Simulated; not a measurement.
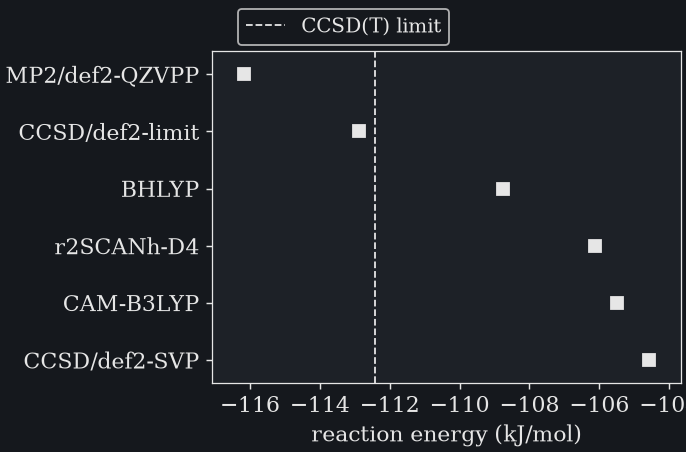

Electronic reaction energy of CH₇InN₂ ([CH3][In]([NH2])[NH2]) + C₂H₈N₂ (CCNN) → InN₃H₆ ([NH2][In]([NH2])[NH2]) + C₃H₉N (CCNC) (SMILES in brackets) at several levels (functionals in def2-TZVPP unless a basis is named), isolated molecules at PBE0-D4 triple-zeta geometries, minima by their frequencies, no zero-point or thermal terms. The line is frozen-core CCSD(T) at the basis limit (MP2 extrapolated from triple and quadruple zeta, plus CCSD(T) less MP2 in a smaller set). No dispersion term is added to BHLYP and CAM-B3LYP. The distance of MP2/def2-QZVPP and CCSD/def2-SVP to the limit includes basis error. Core potentials past Kr.

### What do zero-point energy and temperature add?

Zero-point change 0.9 kJ/mol; at 298.15 K and 1 bar the CCSD(T) limit plus thermal terms gives an enthalpy of reaction of −112.0 and a free energy of −108.2 kJ/mol (harmonic PBE0-D4 modes, ideal gas).

### Give the values.

| level | kJ/mol | less CCSD(T) limit |
| --- | --- | --- |
| MP2/def2-QZVPP | −116.2 | −3.7 |
| CCSD/def2-limit | −112.9 | −0.5 |
| BHLYP | −108.8 | 3.7 |
| r2SCANh-D4 | −106.1 | 6.3 |
| CAM-B3LYP | −105.5 | 6.9 |
| CCSD/def2-SVP | −104.6 | 7.8 |
| CCSD(T) limit | −112.4 | 0.0 |

Note: outer-core shells are correlated without core-valence functions, which makes the correlated values less sure; spin-orbit coupling is left out, and with In it can shift these values; one conformer of each flexible molecule.
